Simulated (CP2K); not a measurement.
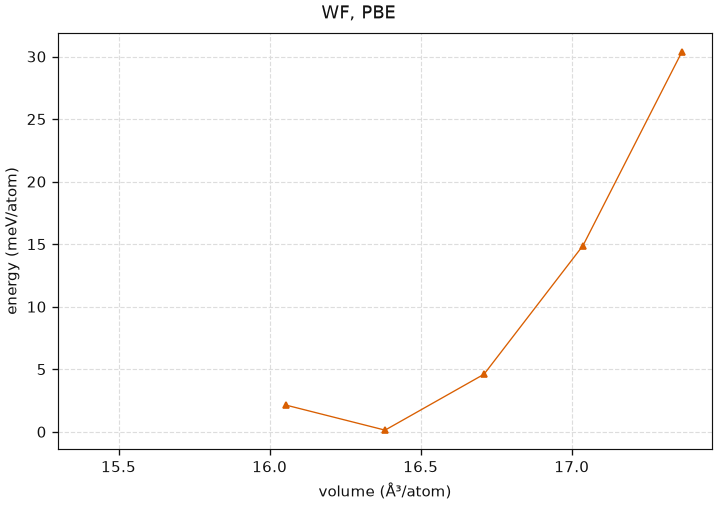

The plot gives the computed energy against volume for WF, space group R3m (No. 160) (cell built by us, not taken from a database).

Cell as given: a = 5.309 Å, b = 5.309 Å, c = 5.309 Å, α = 29.82°, β = 29.82°, γ = 29.82°; 2 atoms.

How it was computed, with CP2K 2026.2: DFT in Gaussian orbitals with a plane-wave density, no spin polarisation; energies at scaled volumes of the given cell, shape and fractions fixed, counted from the fit's minimum, third-order Birch-Murnaghan fit. Level: PBE.

k mesh 11×11×11; occupations Fermi–Dirac; smearing width 0.05 eV; potentials GTH PBE with UZH TZVP basis; density cutoff 10200 eV; program settings ngrids 5, basis sets W TZVP-MOLOPT-PBE-GTH-q14, basis sets F TZVP-MOLOPT-PBE-GTH-q7, cutoff ry 750 Ry, rel cutoff ry 60 Ry.

The points at volume 15.40 Å³/atom and 15.73 Å³/atom are left out of the plot. What values does the calculation give there?

```
volume (Å³/atom)  energy (meV/atom)
           15.40              28.62
           15.73              11.36
```

Keep in mind: shape and atomic fractions are frozen while scaling, which makes layered, chain and framework solids too stiff.

The PBE equation of state behind this (2 atoms in its input) needed 15 min of wall time on one thread of Arm Neoverse V2. The host was shared with other jobs.
